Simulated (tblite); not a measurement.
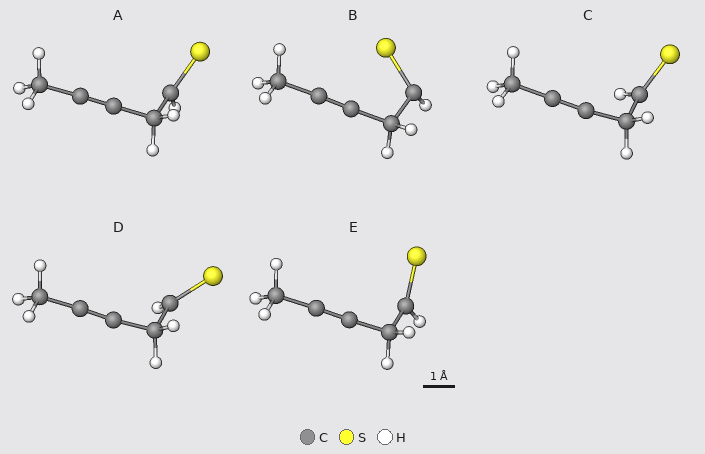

5 geometries from one relaxation of C₅H₆S (charge −1, multiplicity 2), in shuffled order. The picture is a ball-and-stick view, seen at a tilt.

Method: tblite 0.8.0, GFN2-xTB geometry optimisation, gas phase. 

**Put them in the order of the run, from the start to the converged end.**

B, E, A, D, C. They are steps 0, 50, 61, 75, 124, at +51.8 kJ/mol, +14.9 kJ/mol, +11.8 kJ/mol, +4.60 kJ/mol relative to the last. Over 124 geometry steps the energy falls by 51.8 kJ/mol. The largest move after the best rigid fit is that of the S atom, 1.66 Å. Largest moves by element: S 1.66 Å, H 1.40 Å, C 0.40 Å. Near-neighbour distances that change, for instance: C–S 2.734 → 3.598 Å, C–S 1.765 → 1.696 Å, C–H 1.122 → 1.095 Å, C–C 1.478 → 1.454 Å. Bond angles that change, for instance: C–C–S 112.6° → 121.4°, C–C–C 178.4° → 171.6°, S–C–H 113.4° → 117.6°. Groups turn about C–C by about 85°. Cost: 0.52 s on 1 thread of INTEL(R) XEON(R) PLATINUM 8581C CPU @ 2.10GHz (shared host).

Hardware: one thread of Intel Xeon Platinum 8581C. The machine was shared with other jobs.
